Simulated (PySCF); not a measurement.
## A study: CH$_{5}$NOSi, SMILES `C=N[SiH2]O`

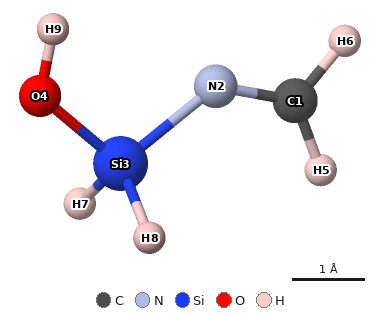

The molecule, with its atoms numbered as below. No frequency check shows the geometry to be a minimum.

Coordinates in Å:

```
C1       2.1148    0.1191   -0.0013
N2       0.9113    0.4436    0.0020
Si3     -0.5423   -0.5147    0.0008
O4      -1.7514    0.5671   -0.0020
H5       2.4933   -0.9083   -0.0076
H6       2.8744    0.8986    0.0015
H7      -0.6430   -1.3216   -1.2115
H8      -0.6427   -1.3182    1.2154
H9      -1.5469    1.4989    0.0015
```

## 1. Bonding charge

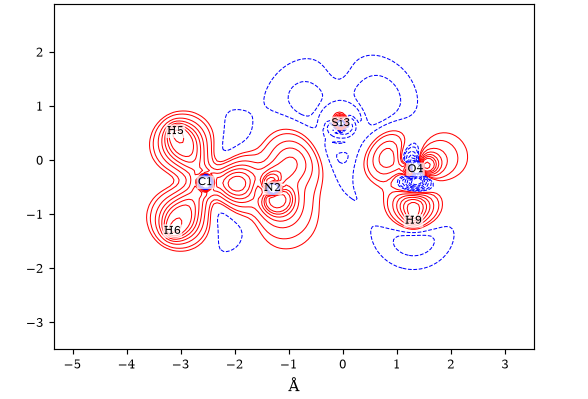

Deformation density (molecule less spherical, spin-averaged free atoms) in the plane of C1, N2, Si3, O4, H5, H6 and H9; contours at ±0.05 to ±0.8 e/Å³; solid red lines: gain, dashed blue lines: loss.

Level of theory: r2SCAN/def2-SVP (PySCF), at a geometry from GFN2-xTB.

Question: How much density has each bond in this plane gained at its critical point, relative to the free atoms?

Answer: C1–H6: +0.73 e/Å³ at the bond critical point (bond length 1.09 Å, Mayer order 0.9). C1–H5: +0.70 e/Å³ at the bond critical point (bond length 1.09 Å, Mayer order 0.9). O4–H9: +0.69 e/Å³ at the bond critical point (bond length 0.95 Å, Mayer order 1.0). C1–N2: +0.61 e/Å³ at the bond critical point (bond length 1.25 Å, Mayer order 2.0). N2–Si3: +0.08 e/Å³ at the bond critical point (bond length 1.74 Å, Mayer order 1.0); up to 0.6 Å beside the axis the gain reaches +0.41 e/Å³. Si3–O4: +0.04 e/Å³ at the bond critical point (bond length 1.62 Å, Mayer order 1.2); up to 0.6 Å beside the axis the gain reaches +0.34 e/Å³. In all, 2.1 electrons gather in the regions of gain relative to the promolecule. A small or negative value marks a very polar bond, one between electron-rich atoms, whose free-atom densities already overlap strongly, a long bond to a heavier atom, or a closed-shell contact such as a hydrogen bond.

Question: Where do the Hirshfeld charges lie?

Answer: The highest Hirshfeld charge is on Si3 (+0.42 e), the lowest on O4 (−0.30 e).

```tsv
atom	charge (e)
C1	+0.04
N2	−0.23
Si3	+0.42
O4	−0.30
H5	+0.04
H6	+0.04
H7	−0.09
H8	−0.09
H9	+0.18
```

## 2. Local ionisation energy

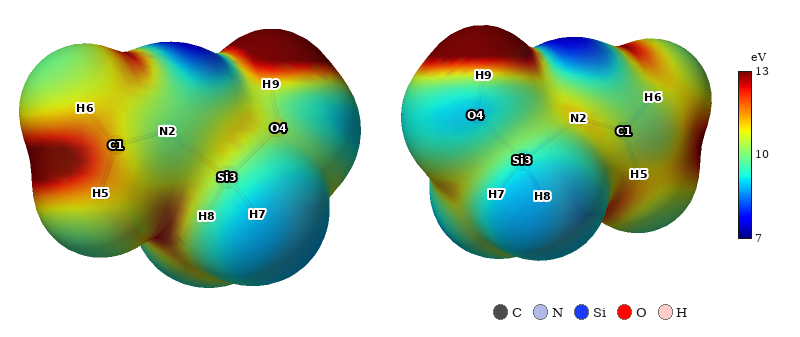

Average local ionisation energy on the surface of electron density 0.001 a.u. (back view left, front view right).

Question: Where are the most loosely bound electrons on this surface?

Answer: The lowest value is 7.5 eV, 1.9 Å from N2. Further minima include 8.7 eV, 1.5 Å from H8, and at like points elsewhere; 9.0 eV, 1.8 Å from O4, and at like points elsewhere; 9.7 eV, 1.4 Å from H5. For comparison, the highest occupied orbital lies at −5.9 eV.

## 3. Localised orbitals

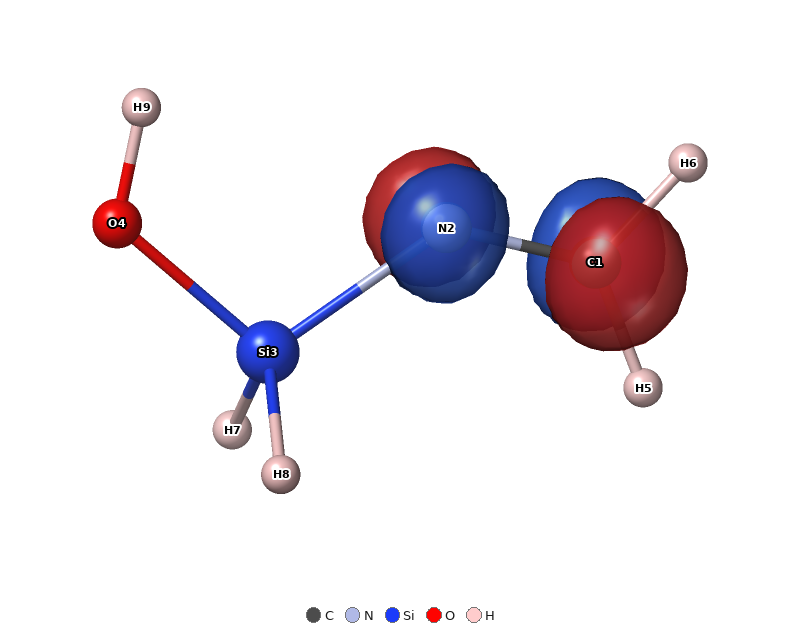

Intrinsic bond orbitals (IBO), occupied and valence-virtual; each surface holds about 70 % of the orbital's density. Energies are diagonal elements of the Fock matrix.

Level of theory: ωB97X/def2-SVPD (PySCF), at a geometry from GFN2-xTB.

Question: What does this orbital represent?

Answer: π* orbital C1–N2 (C1 57 %, N2 42 %; 2.8 eV).

Timing: of two timed runs behind this (inputs of 9 atoms), the shorter needed 15 s of wall time and the longer 16 s, on one thread of Arm Neoverse V2. The hosts were shared with other jobs.
